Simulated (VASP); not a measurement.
## How speed settings and SCF threshold change a VASP run on TiSi2

How sensitive are energy, pressure and forces of TiSi2 to the speed settings and SCF threshold? The series runs use LDA. The speed settings tried: KPAR = 1, NCORE = 1; KPAR = 1, NCORE = 2; KPAR = 1, NCORE = 8; KPAR = 2, NCORE = 1; KPAR = 2, NCORE = 4; KPAR = 8, NCORE = 1; LREAL = Auto; NSIM = 1; NSIM = 8; ALGO = Fast; ISYM = 0; PREC = Normal; LPLANE = .FALSE.. The SCF threshold tried: EDIFF = 0.01; EDIFF = 0.001; EDIFF = 1E-04; EDIFF = 1E-05; EDIFF = 1E-06; EDIFF = 1E-08. The start is a computed cell from the Materials Project.

Method: LDA; plane waves and PAW (Ti_sv, Si), in VASP 6.6.1.

### 1. Set-up

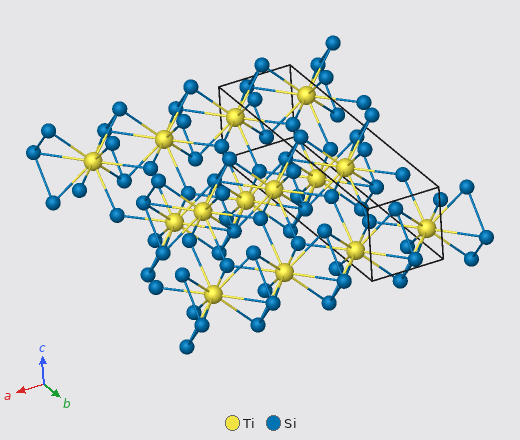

The cell as given, from a free direction (titanium yellow, silicon blue). 3×1×1 cells are drawn. This picture shows the conventional cell, with its axes. Some periodic images of atoms are drawn too.

Structure file:

```xyz
6
Lattice="3.5302 0.0000 0.0000 0.0000 0.0000 3.5652 1.7651 -6.7593 0.0000" Properties=species:S:1:pos:R:3 pbc="T T T"
Ti    1.7651   -5.3653    2.6739
Ti    3.5302   -1.3940    0.8913
Si    1.7651   -0.7875    2.6739
Si    3.5302   -5.9718    0.8913
Si    3.5302   -3.3754    2.6739
Si    1.7651   -3.3839    0.8913
```

### 2. Speed settings: KPAR = 1, NCORE = 1

KPAR splits the ranks over k-points and NCORE shares a band among ranks; these and NSIM or LPLANE change the time, not the physics, while LREAL, PREC, ALGO and ISYM can move both. LDA, the lowest rung, knows the local density alone.

File INCAR:

```
SYSTEM = TiSi2
PREC = Accurate
ENCUT = 400
EDIFF = 1E-06
NELM = 100
ISMEAR = -1
SIGMA = 0.05
LREAL = .FALSE.
ALGO = Normal
GGA = CA
NBANDS = 26
LASPH = .TRUE.
LORBIT = 11
LWAVE = .FALSE.
LCHARG = .FALSE.
KPAR = 1
NCORE = 1
ISIF = 2
```

File POSCAR:

```
TiSi2
1.0
    3.5302100500      0.0000000000      0.0000000000
    0.0000000000      0.0000000000      3.5651739700
    1.7651050250     -6.7592815350      0.0000000000
Ti Si
2 4
Direct
    0.1031180800      0.7500000000      0.7937638400
    0.8968819200      0.2500000000      0.2062361600
    0.4417485500      0.7500000000      0.1165029000
    0.5582514500      0.2500000000      0.8834971000
    0.7503148200      0.7500000000      0.4993703600
    0.2496851800      0.2500000000      0.5006296400
```

File KPOINTS:

```
Automatic mesh
0
Gamma
8 8 8
0 0 0
```

The projector-augmented-wave data sets are Ti_sv and Si (PBE family, release 64).

Run with:

```bash
$ mpirun -np 8 vasp_std
```

The log of the run:

```text
[banner, memory and clock lines left out]
running    8 mpi-ranks, on    1 nodes
 distrk:  each k-point on    8 cores,    1 groups
 distr:  one band on    1 cores,    8 groups

 POSCAR found type information on POSCAR TiSi
 POSCAR found :  2 types and       6 ions
|                                                                             |
|           W    W    AA    RRRRR   N    N  II  N    N   GGGG   !!!           |
|           W    W   A  A   R    R  NN   N  II  NN   N  G    G  !!!           |
|           W    W  A    A  R    R  N N  N  II  N N  N  G       !!!           |
|           W WW W  AAAAAA  RRRRR   N  N N  II  N  N N  G  GGG   !            |
|           WW  WW  A    A  R   R   N   NN  II  N   NN  G    G                |
|           W    W  A    A  R    R  N    N  II  N    N   GGGG   !!!           |
|                                                                             |
|     For optimal performance we recommend to set                             |
|       NCORE = 2 up to number-of-cores-per-socket                            |
|     NCORE specifies how many cores store one orbital (NPAR=cpu/NCORE).      |
|     This setting can greatly improve the performance of VASP for DFT.       |
|     The default, NCORE=1 might be grossly inefficient on modern             |
|     multi-core architectures or massively parallel machines. Do your        |
|     Unfortunately you need to use the default for GW and RPA                |
|     calculations (for HF NCORE is supported but not extensively tested      |
|     yet).                                                                   |
|                                                                             |

|                                                                             |
|               ----> ADVICE to this user running VASP <----                  |
|                                                                             |
|     You enforced a specific xc type in the INCAR file but a different       |
|     [... a line on the potential file left out ...]
|     I HOPE YOU KNOW WHAT YOU ARE DOING!                                     |
|                                                                             |

 LDA part: xc-table for (Slater(with rela. corr.)+CA(PZ))
 , standard interpolation
|                                                                             |
|           W    W    AA    RRRRR   N    N  II  N    N   GGGG   !!!           |
|           W    W   A  A   R    R  NN   N  II  NN   N  G    G  !!!           |
|           W    W  A    A  R    R  N N  N  II  N N  N  G       !!!           |
|           W WW W  AAAAAA  RRRRR   N  N N  II  N  N N  G  GGG   !            |
|           WW  WW  A    A  R   R   N   NN  II  N   NN  G    G                |
|           W    W  A    A  R    R  N    N  II  N    N   GGGG   !!!           |
|                                                                             |
|     The number of bands has been changed from the values supplied in        |
|     The orbitals not found in the WAVECAR file will be initialized with     |
|     random numbers, which is usually adequate. For correlated               |
|     calculations, however, you should redo the groundstate calculation.     |
|     I found NBANDS = 26. Now, NBANDS = 32.                                  |
|                                                                             |

 POSCAR, INCAR and KPOINTS ok, starting setup
 FFT: planning ... GRIDC
 FFT: planning ... GRID_SOFT
 FFT: planning ... GRID
 WAVECAR not read
 entering main loop
       N       E                     dE             d eps       ncg     rms          rms(c)
DAV:   1     0.343007939036E+03    0.34301E+03   -0.15882E+04  6736   0.110E+03
DAV:   2    -0.963604073098E+01   -0.35264E+03   -0.33975E+03  6984   0.355E+02
DAV:   3    -0.461213984224E+02   -0.36485E+02   -0.35817E+02 11224   0.995E+01
DAV:   4    -0.487450544655E+02   -0.26237E+01   -0.26026E+01  9304   0.234E+01
DAV:   5    -0.488715849154E+02   -0.12653E+00   -0.12652E+00  9824   0.457E+00    0.191E+01
DAV:   6    -0.458093091116E+02    0.30623E+01   -0.30290E+01  9280   0.388E+01    0.753E+00
DAV:   7    -0.449796106342E+02    0.82970E+00   -0.76443E+00  8616   0.212E+01    0.577E+00
DAV:   8    -0.448440548014E+02    0.13556E+00   -0.70814E-01  8520   0.637E+00    0.884E-01
DAV:   9    -0.448407885068E+02    0.32663E-02   -0.58599E-02  8960   0.157E+00    0.560E-01
DAV:  10    -0.448407659326E+02    0.22574E-04   -0.93878E-03  9432   0.771E-01    0.215E-01
DAV:  11    -0.448405502332E+02    0.21570E-03   -0.15723E-03  9096   0.306E-01    0.321E-02
DAV:  12    -0.448405446673E+02    0.55659E-05   -0.87704E-05  8448   0.600E-02    0.945E-03
DAV:  13    -0.448405445792E+02    0.88108E-07   -0.54671E-06  8120   0.138E-02
   1 F= -.44840545E+02 E0= -.44834477E+02  d E =-.121351E-01
```

It took 12 s on 8 MPI ranks of Intel Xeon 6975P-C (Granite Rapids), shared host; peak memory 1.2 GiB; 91 s of CPU time.

The logs omit lines about the potential files and the build; timing stands in the text.

From OUTCAR (step 2):

```text
ion  position               nearest neighbor table
   1  0.103  0.750  0.794-   4 2.58   4 2.58   4 2.58   4 2.58   5 2.66   5 2.66   6 2.67   6 2.67
                             3 2.81   3 2.81
   2  0.897  0.250  0.206-   3 2.58   3 2.58   3 2.58   3 2.58   6 2.66   6 2.66   5 2.67   5 2.67
                             4 2.81   4 2.81
   3  0.442  0.750  0.117-   4 2.38   4 2.38   2 2.58   2 2.58   2 2.58   2 2.58   1 2.81   1 2.81
                             5 3.13   5 3.13
   4  0.558  0.250  0.883-   3 2.38   3 2.38   1 2.58   1 2.58   1 2.58   1 2.58   2 2.81   2 2.81
                             6 3.13   6 3.13
   5  0.750  0.750  0.499-   6 2.51   6 2.51   6 2.51   6 2.51   1 2.66   1 2.66   2 2.67   2 2.67
                             3 3.13   3 3.13
   6  0.250  0.250  0.501-   5 2.51   5 2.51   5 2.51   5 2.51   2 2.66   2 2.66   1 2.67   1 2.67
                             4 3.13   4 3.13

  LATTYP: Found a base centered orthorhombic cell.
 ALAT       =     3.5302100500
 B/A-ratio  =     3.8293934011
 C/A-ratio  =     1.0099042039

 Subroutine GETGRP returns: Found  8 space group operations
 (whereof  4 operations were pure point group operations)

The static configuration has the point symmetry C_2h.
 The point group associated with its full space group is D_2h.

 Found    105 irreducible k-points:

   k-points           NKPTS =    105   k-points in BZ     NKDIM =    105   number of bands    NBANDS=     32

   dimension x,y,z NGX =    24 NGY =   24 NGZ =   48
   dimension x,y,z NGXF=    48 NGYF=   48 NGZF=   96

   ENCUT  =  400.0 eV  29.40 Ry    5.42 a.u.   5.76  5.81 11.39*2*pi/ulx,y,z

   NELECT =      40.0000    total number of electrons

 k-points in reciprocal lattice and weights: Automatic mesh
   0.00000000  0.00000000  0.00000000       0.002
   0.12500000  0.00000000  0.00000000       0.008
   0.25000000  0.00000000  0.00000000       0.008
   0.37500000  0.00000000 -0.00000000       0.008
   0.50000000  0.00000000  0.00000000       0.004
   0.00000000  0.12500000  0.00000000       0.004
   0.12500000  0.12500000  0.00000000       0.016
   0.25000000  0.12500000  0.00000000       0.016
   0.37500000  0.12500000 -0.00000000       0.016
[...]
0.00000000  0.37500000  0.50000000       0.004
   0.00000000  0.50000000  0.50000000       0.002

 average (electrostatic) potential at core
       1 -69.8499       2 -69.8499       3 -78.7131       4 -78.7131       5 -78.7927
       6 -78.7927

 E-fermi :  10.3107

 k-point     1 :       0.0000    0.0000    0.0000
  band No.  band energies     occupation
    ...
     15       7.7619      2.00000
     16       7.7784      2.00000
     17       8.1527      2.00000
     18       8.2495      2.00000
     19       8.2564      2.00000
     20      10.7721      0.00020
     21      11.0144      0.00000
     22      11.1200      0.00000
     23      11.1847      0.00000
     24      11.6987      0.00000
    ...

 k-point     2 :       0.1250    0.0000    0.0000
  band No.  band energies     occupation
    ...
     15       7.5562      2.00000
     16       7.6606      2.00000
     17       7.8857      2.00000
     18       8.6894      2.00000
     19       8.7604      2.00000
     20      10.5439      0.01868
     21      10.8975      0.00002
     22      11.1706      0.00000
     23      11.2284      0.00000
     24      11.4987      0.00000
    ...

 k-point     3 :       0.2500    0.0000    0.0000
  band No.  band energies     occupation
    ...
     16       7.8521      2.00000
     17       7.8874      2.00000
     18       8.9022      2.00000
     19       9.1316      2.00000
     20       9.7968      1.99993
     21      10.8246      0.00007
     22      11.0963      0.00000
     23      11.2057      0.00000
     24      11.5948      0.00000
     25      11.8601      0.00000
    ...

  Total       -2.7102303     -2.5095282     -2.4271340      0.0000000     -0.0000000      0.0000000
  in kB      -51.0428559    -47.2629535    -45.7111895      0.0000000     -0.0000000      0.0000000
  external PRESSURE =     -48.0056663 kB  Pullay stress =       0.0000000 kB

  energy-cutoff  :      400.00
  volume of cell :       85.07
      direct lattice vectors                 reciprocal lattice vectors
     3.530210050  0.000000000  0.000000000     0.283269263  0.073972359  0.000000000
     0.000000000  0.000000000  3.565173970     0.000000000  0.000000000  0.280491221
     1.765105025 -6.759281535  0.000000000     0.000000000 -0.147944718  0.000000000

 POSITION                                       TOTAL-FORCE (eV/Angst)
 -----------------------------------------------------------------------------------
      1.76511     -5.36527      2.67388         0.000000      0.040373     -0.000000
      3.53021     -1.39401      0.89129         0.000000     -0.040373      0.000000
      1.76511     -0.78748      2.67388         0.000000     -0.137442     -0.000000
      3.53021     -5.97181      0.89129         0.000000      0.137442     -0.000000
      3.53021     -3.37538      2.67388         0.000000      0.007251     -0.000000
      1.76511     -3.38390      0.89129         0.000000     -0.007251     -0.000000
 -----------------------------------------------------------------------------------
    total drift:                                0.000000     -0.000000      0.000000

  FREE ENERGIE OF THE ION-ELECTRON SYSTEM (eV)
  ---------------------------------------------------
  free  energy   TOTEN  =       -44.8405445792 eV

  energy  without entropy=      -44.8284094684  energy(sigma->0) =      -44.83447702

 total charge
# of ion       s       p       d       tot
------------------------------------------
    1        2.163   6.143   2.138  10.444
    2        2.163   6.143   2.138  10.444
    3        0.770   0.917   0.000   1.687
    4        0.770   0.917   0.000   1.687
    5        0.750   0.887   0.000   1.638
    6        0.750   0.887   0.000   1.638
--------------------------------------------------
tot          7.366  15.895   4.277  27.537

[... 3 further parts left out ...]
```

The PAW data sets were made with PBE, though LDA sets exist; this is a small mismatch.

Numbers from this step:

- SCF cycles: 13
- electrons: 40
- bands: 32
- irreducible k-points: 105
- symmetry operations: 8
- free energy (TOTEN): -44.84 eV
- energy at zero smearing: -44.83 eV
- Fermi energy: 10.31 eV
- pressure: -4.801 GPa
- metallic: yes

The series starts at -7.4724 eV an atom and -4.80 GPa, after 13 cycles in 12 s.

### 3. Speed settings: KPAR = 1, NCORE = 2

Edit INCAR of step 2 so:

```diff
@@ -16,3 +16,3 @@
 KPAR = 1
-NCORE = 1
+NCORE = 2
 ISIF = 2
```

POSCAR is that of step 2.

KPOINTS is that of step 2.

Run with:

```bash
$ mpirun -np 8 vasp_std
```

The log of the run:

```text
[banner, memory and clock lines left out]
running    8 mpi-ranks, on    1 nodes
[...]
[... a notice as in an earlier step ...]

 LDA part: xc-table for (Slater(with rela. corr.)+CA(PZ))
 , standard interpolation
|                                                                             |
|           W    W    AA    RRRRR   N    N  II  N    N   GGGG   !!!           |
|           W    W   A  A   R    R  NN   N  II  NN   N  G    G  !!!           |
|           W    W  A    A  R    R  N N  N  II  N N  N  G       !!!           |
|           W WW W  AAAAAA  RRRRR   N  N N  II  N  N N  G  GGG   !            |
|           WW  WW  A    A  R   R   N   NN  II  N   NN  G    G                |
|           W    W  A    A  R    R  N    N  II  N    N   GGGG   !!!           |
|                                                                             |
|     The number of bands has been changed from the values supplied in        |
|     The orbitals not found in the WAVECAR file will be initialized with     |
|     random numbers, which is usually adequate. For correlated               |
|     calculations, however, you should redo the groundstate calculation.     |
|     I found NBANDS = 26. Now, NBANDS = 28.                                  |
|                                                                             |

 POSCAR, INCAR and KPOINTS ok, starting setup
[...]
entering main loop
       N       E                     dE             d eps       ncg     rms          rms(c)
DAV:   1     0.342067767266E+03    0.34207E+03   -0.16270E+04  5888   0.126E+03
DAV:   2    -0.615191428296E+01   -0.34822E+03   -0.33940E+03  5932   0.393E+02
DAV:   3    -0.457421379462E+02   -0.39590E+02   -0.38932E+02 10080   0.113E+02
DAV:   4    -0.487143545176E+02   -0.29722E+01   -0.29547E+01  8224   0.275E+01
[...]
DAV:  11    -0.448405468153E+02    0.33021E-03   -0.27668E-03  8104   0.373E-01    0.235E-02
DAV:  12    -0.448405451101E+02    0.17052E-05   -0.95336E-05  8072   0.682E-02    0.684E-03
DAV:  13    -0.448405446707E+02    0.43940E-06   -0.50616E-06  7080   0.140E-02
   1 F= -.44840545E+02 E0= -.44834477E+02  d E =-.121348E-01
```

It took 10 s on 8 MPI ranks; peak memory 1 GiB; 75 s of CPU time.

From OUTCAR (step 3):

```text
  Total       -2.7141402     -2.5142823     -2.4313278      0.0000000      0.0000000      0.0000000
  in kB      -51.1164923    -47.3524896    -45.7901732      0.0000000      0.0000000      0.0000000
  external PRESSURE =     -48.0863850 kB  Pullay stress =       0.0000000 kB

 POSITION                                       TOTAL-FORCE (eV/Angst)
 -----------------------------------------------------------------------------------
      1.76511     -5.36527      2.67388         0.000000      0.040837     -0.000000
      3.53021     -1.39401      0.89129         0.000000     -0.040837     -0.000000
      1.76511     -0.78748      2.67388         0.000000     -0.137307     -0.000000
      3.53021     -5.97181      0.89129         0.000000      0.137307     -0.000000
      3.53021     -3.37538      2.67388         0.000000      0.007244      0.000000
      1.76511     -3.38390      0.89129        -0.000000     -0.007244     -0.000000
 -----------------------------------------------------------------------------------
    total drift:                                0.000000     -0.000000      0.000000

  FREE ENERGIE OF THE ION-ELECTRON SYSTEM (eV)
  ---------------------------------------------------
  free  energy   TOTEN  =       -44.8405446707 eV

  energy  without entropy=      -44.8284098354  energy(sigma->0) =      -44.83447725

[... 1 part as in an earlier step ...]

[... 2 further parts left out ...]
[key lines of the parts left out:]
E-fermi :  10.3107
```

Against the first of the series the energy stays within 0.01 meV an atom; the pressure moves by -0.01 GPa, after 13 cycles in 10 s.

### 4. Speed settings: KPAR = 1, NCORE = 8

Edit INCAR of step 3 so:

```diff
@@ -16,3 +16,3 @@
 KPAR = 1
-NCORE = 2
+NCORE = 8
 ISIF = 2
```

POSCAR is that of step 3.

KPOINTS is that of step 3.

Run with:

```bash
$ mpirun -np 8 vasp_std
```

The log of the run:

```text
[banner, memory and clock lines left out]
running    8 mpi-ranks, on    1 nodes
[...]
[... a notice as in an earlier step ...]

 [... a notice as in an earlier step ...]

 LDA part: xc-table for (Slater(with rela. corr.)+CA(PZ))
 , standard interpolation
 POSCAR, INCAR and KPOINTS ok, starting setup
[...]
entering main loop
       N       E                     dE             d eps       ncg     rms          rms(c)
DAV:   1     0.340170042316E+03    0.34017E+03   -0.16643E+04  5492   0.136E+03
DAV:   2    -0.442767659249E+01   -0.34460E+03   -0.33862E+03  5490   0.416E+02
DAV:   3    -0.457705902675E+02   -0.41343E+02   -0.40720E+02  9570   0.120E+02
DAV:   4    -0.486983252503E+02   -0.29277E+01   -0.29128E+01  7406   0.293E+01
[...]
DAV:  11    -0.448405490505E+02    0.23634E-03   -0.26602E-03  7434   0.352E-01    0.251E-02
DAV:  12    -0.448405451067E+02    0.39439E-05   -0.11335E-04  7888   0.786E-02    0.511E-03
DAV:  13    -0.448405445625E+02    0.54418E-06   -0.41088E-06  6240   0.157E-02
   1 F= -.44840545E+02 E0= -.44834477E+02  d E =-.121354E-01
```

It took 11 s on 8 MPI ranks; peak memory 0.91 GiB; 82 s of CPU time.

Parts of OUTCAR (step 4):

```text
  Total       -2.7071833     -2.5069222     -2.4239775      0.0000000     -0.0000000      0.0000000
  in kB      -50.9854704    -47.2138738    -45.6517414      0.0000000     -0.0000000      0.0000000
  external PRESSURE =     -47.9503619 kB  Pullay stress =       0.0000000 kB

 POSITION                                       TOTAL-FORCE (eV/Angst)
 -----------------------------------------------------------------------------------
      1.76511     -5.36527      2.67388         0.000000      0.040862      0.000000
      3.53021     -1.39401      0.89129        -0.000000     -0.040862      0.000000
      1.76511     -0.78748      2.67388        -0.000000     -0.137315      0.000000
      3.53021     -5.97181      0.89129         0.000000      0.137315      0.000000
      3.53021     -3.37538      2.67388         0.000000      0.007248     -0.000000
      1.76511     -3.38390      0.89129        -0.000000     -0.007248      0.000000
 -----------------------------------------------------------------------------------
    total drift:                                0.000000     -0.000000      0.000000

  FREE ENERGIE OF THE ION-ELECTRON SYSTEM (eV)
  ---------------------------------------------------
  free  energy   TOTEN  =       -44.8405445625 eV

  energy  without entropy=      -44.8284091698  energy(sigma->0) =      -44.83447687

[... 1 part as in an earlier step ...]

[... 2 further parts left out ...]
[key lines of the parts left out:]
E-fermi :  10.3106
```

Against the first of the series the energy stays within 0.01 meV an atom; the pressure moves by +0.01 GPa, after 13 cycles in 11 s.

(Part 1 of 4 ends here.)

[Lines on the potential files, build, host, timing and source positions are cut from VASP's logs without a mark.]

[Logs are printed without paths, hosts, clocks, repeated set-up lines and the standing remarks that a program may print on its own settings, such as how far it seeks lower states.]

[Hosts, paths, dates, database ids (printed as entryN), source tags and the programs' standing remarks are cut or masked in the printed files.]

[A measured line is paired with the nearest computed mode of its activity, which favours agreement.]

[In band tables of VASP the shares of atoms and orbitals are scaled to a sum of 1 inside the atoms' spheres.]
